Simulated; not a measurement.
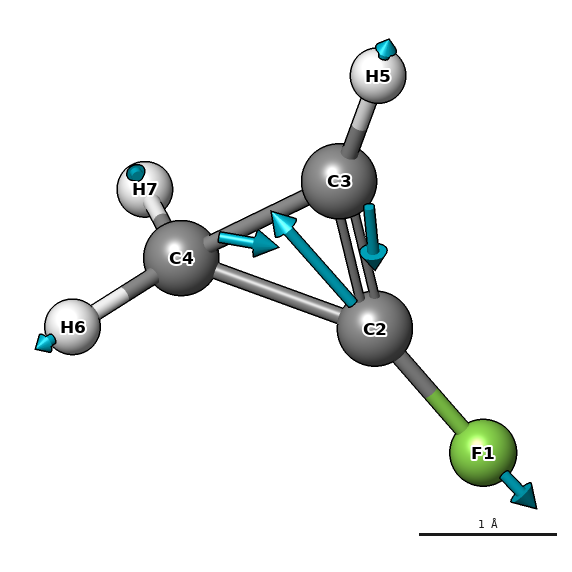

Arrows show the forces on the atoms, 0.2 Å of arrow for 1 eV/Å; forces under a tenth of the largest aren't drawn. Level of theory: PBE0-D4/def2-TZVPP.

On which atom is the force largest, and how large is it?

Answer. On C2: 4.81 eV/Å.

List the force components in the frame of the picture (x right, y up, z towards the viewer), in eV/Å.

| atom | Fx | Fy | Fz |
| --- | --- | --- | --- |
| F1 | 1.25 | −1.31 | −0.49 |
| C2 | −3.05 | 3.45 | 1.40 |
| C3 | 0.24 | −2.39 | −1.74 |
| C4 | 2.24 | −0.39 | 0.46 |
| H5 | 0.20 | 0.68 | 0.59 |
| H6 | −0.68 | −0.41 | 0.39 |
| H7 | −0.20 | 0.37 | −0.61 |

The PBE0-D4/def2-TZVPP run behind this (7 atoms in its input) took 0.65 s on 4 threads (processor not recorded). The program was a development build.
